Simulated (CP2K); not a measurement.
# CH7AlSi2 (SMILES [SiH3][Al]1[CH2][SiH2]1), step by step, part 2 of 3

CP2K 2026.2. Earlier steps stand in the parts before.

## 3. A structure relaxation at GFN2-xTB (run 2)

The input, mol.inp:

```
&GLOBAL
   PROJECT_NAME mol
   RUN_TYPE GEO_OPT
   PRINT_LEVEL LOW
&END GLOBAL

&FORCE_EVAL
   METHOD QUICKSTEP
   &DFT
      CHARGE 0
      MULTIPLICITY 1
      &QS
         METHOD XTB
         EPS_DEFAULT 1.0E-10
         &XTB
            GFN_TYPE TBLITE
            &TBLITE
               METHOD GFN2
            &END TBLITE
            CHECK_ATOMIC_CHARGES F
         &END XTB
      &END QS
      &POISSON
         PERIODIC NONE
         POISSON_SOLVER ANALYTIC
      &END POISSON
      &SCF
         SCF_GUESS ATOMIC
         EPS_SCF 1.0E-06
         MAX_SCF 150
         ADDED_MOS 2
         &DIAGONALIZATION
            ALGORITHM STANDARD
         &END DIAGONALIZATION
         &MIXING
            METHOD DIRECT_P_MIXING
            ALPHA 0.4
         &END MIXING
         &SMEAR ON
            METHOD FERMI_DIRAC
            ELECTRONIC_TEMPERATURE [K] 300
         &END SMEAR
      &END SCF
      &PRINT
         &MOMENTS
            PERIODIC F
            REFERENCE COM
            MAX_MOMENT 1
         &END MOMENTS
         &MULLIKEN OFF
         &END MULLIKEN
         &HIRSHFELD OFF
         &END HIRSHFELD
      &END PRINT
   &END DFT
   &SUBSYS
      &CELL
         ABC [angstrom] 21.2 22.3 20
         PERIODIC NONE
      &END CELL
      &COORD
         Si     8.954844    13.169243     9.235242
         Al    10.228134    11.149773     9.779192
         C     10.620844     9.770163    11.146382
         Si    11.738824     9.328913     9.490162
         H      8.023495    13.624398    10.299824
         H      9.901592    14.308278     9.070458
         H      8.133424    13.193350     7.998378
         H     11.266454    10.003012    12.001622
         H      9.975894     8.946702    11.470552
         H     13.176504     9.154183     9.815562
         H     11.372944     7.991722     8.955882
      &END COORD
   &END SUBSYS
&END FORCE_EVAL

&MOTION
   &GEO_OPT
      OPTIMIZER LBFGS
      MAX_ITER 100
      MAX_FORCE 4.5E-04
      RMS_FORCE 3.0E-04
   &END GEO_OPT
   &PRINT
      &TRAJECTORY
         &EACH
            GEO_OPT 1
         &END EACH
      &END TRAJECTORY
      &FORCES ON
         &EACH
            GEO_OPT 1
         &END EACH
      &END FORCES
      &RESTART OFF
      &END RESTART
      &RESTART_HISTORY OFF
      &END RESTART_HISTORY
   &END PRINT
&END MOTION
```

The run is started by

```sh
$ OMP_NUM_THREADS=1 cp2k.psmp -i mol.inp > mol.out 2>&1
```

The log of the run:

```text
CP2K| version string:                                       CP2K version 2026.2
 CP2K| Input file name                                                   mol.inp

 GLOBAL| Basis set file name                                           BASIS_SET
 GLOBAL| Potential file name                                           POTENTIAL
 GLOBAL| Coordinate file name                                      __STD_INPUT__
 GLOBAL| Method name                                                        CP2K
 GLOBAL| Project name                                                        mol
 GLOBAL| Run type                                                        GEO_OPT
 GLOBAL| FFT library                                                       FFTW3
 GLOBAL| Diagonalization library                                       ScaLAPACK
 GLOBAL| Global print level                                                  LOW
 GLOBAL| Total number of message passing processes                             1
 GLOBAL| Number of threads for this process                                    1
 GLOBAL| CPU model name                                                  UNKNOWN

 GENERATE|  Preliminary Number of Bonds generated:                             0
 GENERATE|  Achieved consistency in connectivity generation.

                  #####   #####        #     #   #     #       #
                 #     # #     #      #    ##### #     #   # #####  ####
                 #     # #           #       #   ###   #       #   #    #
                 #     #  #####     #        #   #  #  #   #   #   ######
                 #   # #       #   #         #   #   # #   #   #   #
                 #    #  #     #  #          #   #  #  # # #   #    #   #
                  #### #  #####  #           #   ###   ##  #   #     ###

                                   GFN2-xTB
                                 Version 0.0

 TOTAL NUMBERS AND MAXIMUM NUMBERS

  Total number of            - Atomic kinds:                                   4
                             - Atoms:                                         11
                             - Shell sets:                                    18
                             - Shells:                                        18
                             - Primitive Cartesian functions:                 62
                             - Cartesian basis functions:                     41
                             - Spherical basis functions:                     38

  Maximum angular momentum of the orbital basis functions:                     2

 SCF PARAMETERS         Density guess:                                    ATOMIC
                        --------------------------------------------------------
                        max_scf:                                             150
                        max_scf_history:                                       0
                        max_diis:                                              4
                        --------------------------------------------------------
                        eps_scf:                                        1.00E-06
                        eps_scf_history:                                0.00E+00
                        eps_diis:                                       1.00E-01
                        eps_eigval:                                     1.00E-05
                        --------------------------------------------------------
                        level_shift [a.u.]:                             0.000000
                        added MOs                                        27    0
                        --------------------------------------------------------
                        Mixing method:                           DIRECT_P_MIXING
                        --------------------------------------------------------
                        Smear method:                                FERMI_DIRAC
                        Electronic temperature [K]:                        300.0
                        Electronic temperature [a.u.]:                  9.50E-04
                        Accuracy threshold:                             1.00E-10
                        --------------------------------------------------------
                        No outer SCF

 *******************************************************************************
 ***                     STARTING GEOMETRY OPTIMIZATION                      ***
 ***                                 L-BFGS                                  ***
 *******************************************************************************

 L-BFGS| RUNNING THE L-BFGS-B CODE
 L-BFGS| Machine precision = 2.220D-16

 L-BFGS| N =           33    M =            5
 L-BFGS| This problem is unconstrained.

 L-BFGS| At X0         0 variables are exactly at the bounds

 --------------------------
 OPTIMIZATION STEP:      1
 --------------------------

 Extrapolation method: initial_guess

 Number of electrons:                                                         22
 Number of occupied orbitals:                                                 11
 Number of molecular orbitals:                                                38

 Number of orbital functions:                                                 38
 Number of independent orbital functions:                                     38

 SCF WAVEFUNCTION OPTIMIZATION

[... 29 lines left out ...]
  Non-self consistent dispersion energy:                        0.00000849096516
[... 58 lines left out ...]
  Total energy:                                               -10.09147346850217
[... 55 lines left out ...]
 TB_DIPOLE| Ref. Point [Bohr]      19.54275918      20.84905413      18.37415554
[... 70 lines left out ...]
  Non-self consistent dispersion energy:                        0.00000849239736
[... 58 lines left out ...]
  Step     Update method      Time    Convergence         Total energy    Change
[... 51 lines left out ...]
 OPT| Convergence limit for RMS step size                           0.0015000000
[... 59 lines left out ...]
 TB_DIPOLE| Moment [a.u.]          -0.17619155       0.66774205      -0.73146997
[... 71 lines left out ...]
  Electronic entropic energy:                                  -0.00000000000000
[... 72 lines left out ...]
  *** SCF run converged in    13 steps ***
[... 37 lines left out ...]
 OPT| RMS step size is converged                                              NO
[... 58 lines left out ...]
 TB_DIPOLE| Moment [Debye]         -0.41831844       1.69381467      -1.89363379
[... 70 lines left out ...]
  Fermi energy:                                                -0.26127367974529
[... 71 lines left out ...]
  Core Hamiltonian energy:                                    -10.25277793284836
[... 38 lines left out ...]
 OPT| Convergence limit for maximum gradient                        0.0004500000
[... 55 lines left out ...]
 TB_DIPOLE| Derivative [a.u.]       0.00000000       0.00000000       0.00000000
[... 72 lines left out ...]
  Total energy:                                               -10.13218321219378
[... 71 lines left out ...]
  Repulsive potential energy:                                   0.09987110962174
[... 38 lines left out ...]
 OPT| Maximum gradient is converged                                           NO
[... 63 lines left out ...]
 OPT| Total energy [hartree]                                      -10.1321915396
[... 63 lines left out ...]
  Total energy (extrapolated to T->0):                        -10.13219634851111
[... 70 lines left out ...]
  Electrostatic energy:                                         0.02646861798568
[... 40 lines left out ...]
 OPT| Convergence limit for RMS gradient                            0.0003000000
[... 66 lines left out ...]
 OPT| Convergence limit for maximum step size                       0.0030000000
[... 60 lines left out ...]
 TB_DIPOLE| Dipole type                                             non-periodic
[... 69 lines left out ...]
  Self-consistent dispersion energy:                           -0.00617623548030
[... 40 lines left out ...]
 OPT| RMS gradient is converged                                              YES
[... 67 lines left out ...]
 OPT| Maximum step size is converged                                          NO
[... 59 lines left out ...]
 TB_DIPOLE| Ref. Point [Bohr]      19.57048409      20.85702306      18.35609755
[... 69 lines left out ...]
  Non-self consistent dispersion energy:                        0.00000837603691
[... 58 lines left out ...]
  Step     Update method      Time    Convergence         Total energy    Change
[... 49 lines left out ...]
 OPT| Convergence limit for RMS step size                           0.0015000000
[... 56 lines left out ...]
 TB_DIPOLE| Moment [a.u.]          -0.12878055       0.66596831      -0.76954705
[... 69 lines left out ...]
  Electronic entropic energy:                                  -0.00000000000000
[... 70 lines left out ...]
  *** SCF run converged in    11 steps ***
[... 37 lines left out ...]
 OPT| RMS step size is converged                                              NO
[... 56 lines left out ...]
 TB_DIPOLE| Moment [Debye]         -0.31904827       1.68986821      -1.96501127
[... 69 lines left out ...]
  Fermi energy:                                                -0.26141272366795
[... 71 lines left out ...]
  Core Hamiltonian energy:                                    -10.25261402492262
[... 38 lines left out ...]
 OPT| Convergence limit for maximum gradient                        0.0004500000
[... 54 lines left out ...]
 TB_DIPOLE| Derivative [a.u.]       0.00000000       0.00000000       0.00000000
[... 70 lines left out ...]
  Total energy:                                               -10.13227811892499
[... 70 lines left out ...]
  Repulsive potential energy:                                   0.10040563965111
[... 49 lines left out ...]
  Non-self consistent dispersion energy:                        0.00000823078974
[... 1 line left out ...]
  Electronic entropic energy:                                  -0.00000000000000
  Fermi energy:                                                -0.26120061418886

  Total energy:                                               -10.13227845502073
  Total energy (extrapolated to T->0):                        -10.13227845502073

 TB_DIPOLE| Dipole type                                             non-periodic
 TB_DIPOLE| Ref. Point [Bohr]      19.58202568      20.86009343      18.34758468
 TB_DIPOLE| Moment [a.u.]          -0.11929536       0.66380903      -0.77913773
 TB_DIPOLE| Moment [Debye]         -0.30321854       1.68723410      -1.98037040
 TB_DIPOLE| Derivative [a.u.]       0.00000000       0.00000000       0.00000000

 ENERGY| Total FORCE_EVAL ( QS ) energy [hartree]            -10.132278455020726

 L-BFGS| At iterate   31    f= -1.01323D+01    |proj g|=  1.50972D-04

 OPT| **************************************************************************
 OPT| Step number                                                             31
 OPT| Optimization method                                                  LBFGS
 OPT| Total energy [hartree]                                      -10.1322784550
 OPT| Effective energy change [hartree]                            -0.0000003361
 OPT| Decrease in energy                                                     YES
 OPT| Used time [s]                                                        0.103
 OPT|
 OPT| Maximum step size                                             0.0015719009
 OPT| Convergence limit for maximum step size                       0.0030000000
 OPT| Maximum step size is converged                                         YES
 OPT|
 OPT| RMS step size                                                 0.0006975299
 OPT| Convergence limit for RMS step size                           0.0015000000
 OPT| RMS step size is converged                                             YES
 OPT|
 OPT| Maximum gradient                                              0.0001509715
 OPT| Convergence limit for maximum gradient                        0.0004500000
 OPT| Maximum gradient is converged                                          YES
 OPT|
 OPT| RMS gradient                                                  0.0000651154
 OPT| Convergence limit for RMS gradient                            0.0003000000
 OPT| RMS gradient is converged                                              YES
 OPT| **************************************************************************
 OPT| Estimated peak process memory after this step [MiB]                    141

 *******************************************************************************
 ***                    GEOMETRY OPTIMIZATION COMPLETED                      ***
 *******************************************************************************

 write_final_structure: Optimization converged, writing XYZ file gladly:
  mol-FINAL-1_31.xyz

 write_final_structure: Optimization converged, writing CIF file gladly:
  mol-FINAL-1_31.cif

 write_final_structure: Done!

                    Reevaluating energy at the minimum

 Extrapolation method: ASPC

 Number of electrons:                                                         22
 Number of occupied orbitals:                                                 11
 Number of molecular orbitals:                                                38

 Number of orbital functions:                                                 38
 Number of independent orbital functions:                                     38

 SCF WAVEFUNCTION OPTIMIZATION

  Step     Update method      Time    Convergence         Total energy    Change
  ------------------------------------------------------------------------------
     1 TBLite/Diag 0.40E+00    0.0     0.00000024       -10.1322784550 -1.01E+01

  *** SCF run converged in     1 steps ***

  Core Hamiltonian energy:                                    -10.25281446993637
  Repulsive potential energy:                                   0.10033644568115
  Electrostatic energy:                                         0.02637143409297
  Self-consistent dispersion energy:                           -0.00618009564814
  Non-self consistent dispersion energy:                        0.00000823078974
  Correction for halogen bonding:                               0.00000000000000
  Electronic entropic energy:                                  -0.00000000000000
  Fermi energy:                                                -0.26120060263625

  Total energy:                                               -10.13227845502065
  Total energy (extrapolated to T->0):                        -10.13227845502065

 TB_DIPOLE| Dipole type                                             non-periodic
 TB_DIPOLE| Ref. Point [Bohr]      19.58202568      20.86009343      18.34758468
 TB_DIPOLE| Moment [a.u.]          -0.11929672       0.66381155      -0.77913871
 TB_DIPOLE| Moment [Debye]         -0.30322199       1.68724050      -1.98037288
 TB_DIPOLE| Derivative [a.u.]       0.00000000       0.00000000       0.00000000

 ENERGY| Total FORCE_EVAL ( QS ) energy [hartree]            -10.132278455020653

 MEMORY| Estimated peak process memory [MiB]                                 141

 -------------------------------------------------------------------------------
 -                                                                             -
 -                                T I M I N G                                  -
 -                                                                             -
 -------------------------------------------------------------------------------
 SUBROUTINE                       CALLS  ASD         SELF TIME        TOTAL TIME
                                MAXIMUM       AVERAGE  MAXIMUM  AVERAGE  MAXIMUM
 CP2K                                 1  1.0    0.004    0.004    1.835    1.835
 cp_geo_opt                           1  2.0    0.000    0.000    1.824    1.824
 geoopt_lbfgs                         1  3.0    0.001    0.001    1.824    1.824
 cp_opt_gopt_step                    31  4.0    0.006    0.006    1.809    1.809
 cp_eval_at                          35  5.0    0.006    0.006    1.807    1.807
 qs_forces                           34  6.0    0.004    0.004    1.788    1.788
 qs_energies                         35  6.9    0.002    0.002    1.599    1.599
 scf_env_do_scf                      35  7.9    0.001    0.001    1.267    1.267
 scf_env_do_scf_inner_loop          399  9.0    0.164    0.164    1.263    1.263
 qs_scf_new_mos                     399 10.0    0.006    0.006    0.781    0.781
 cp_dbcsr_plus_fm_fm_t              468 11.8    0.006    0.006    0.448    0.448
 calculate_dm_sparse                434 11.0    0.003    0.003    0.419    0.419
 dbcsr_multiply_generic             628 13.0    0.024    0.024    0.398    0.398
 rebuild_ks_matrix                  433 10.8    0.001    0.001    0.308    0.308
 build_tblite_ks_matrix             433 11.8    0.290    0.290    0.307    0.307
 -------------------------------------------------------------------------------

 -------------------------------------------------------------------------------
```

Wall time 2.2 s (1 thread of Arm Neoverse N1, shared host); peak memory 0.14 GiB.

Step by step:

```
step  energy from the first frame kept (eV)  largest force (eV/Å)
   1                                 0.0000                0.0857
   3                                -0.0014                0.0688
   5                                -0.0022                0.0438
   7                                -0.0031                0.1317
   9                                -0.0037                0.0283
  11                                -0.0041                0.0453
  13                                -0.0043                0.0271
  15                                -0.0046                0.0447
  17                                -0.0051                0.0467
  19                                -0.0058                0.0533
  21                                -0.0062                0.0212
  23                                -0.0063                0.0192
  25                                -0.0064                0.0201
  27                                -0.0065                0.0332
  29                                -0.0066                0.0101
  31                                -0.0067                0.0087
  32                                -0.0067                0.0087
```

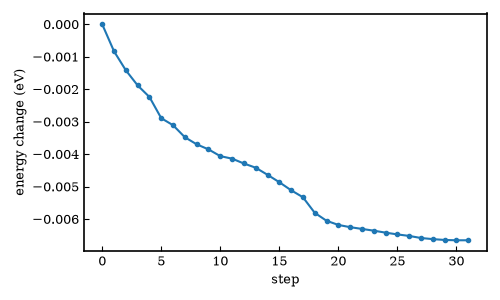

Energy along the run.

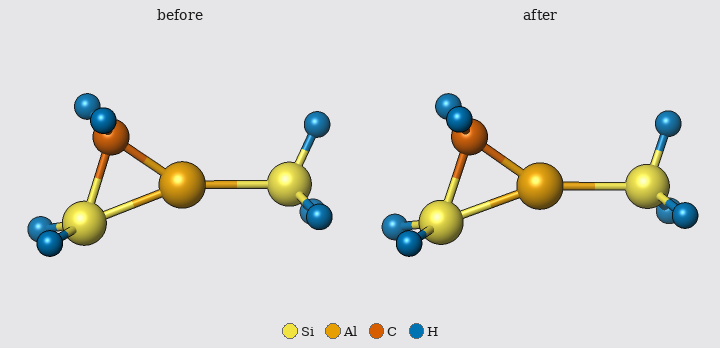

Before and after, at one scale.

After the run. Bond lengths: Si1–Al2 2.449 Å, Al2–C3 1.982 Å, Al2–Si4 2.383 Å, Si1–H5 1.490 Å, Si1–H6 1.486 Å, Si1–H7 1.486 Å, C3–H8 1.096 Å, C3–H9 1.095 Å, Si4–H10 1.485 Å, Si4–H11 1.485 Å. Some angles: Si1–Al2–C3 145.6°, Si1–Al2–Si4 159.4°, C3–Al2–Si4 55.0°, Al2–Si1–H5 108.1°, Al2–Si1–H6 117.8°, Al2–Si1–H7 117.2°, Al2–C3–H8 123.7°, Al2–C3–H9 124.4°, Al2–Si4–H10 128.8°, Al2–Si4–H11 128.9°. A long bond or contact: C3–Si4 2.046 Å.

(Part 2 of 3 ends here.)
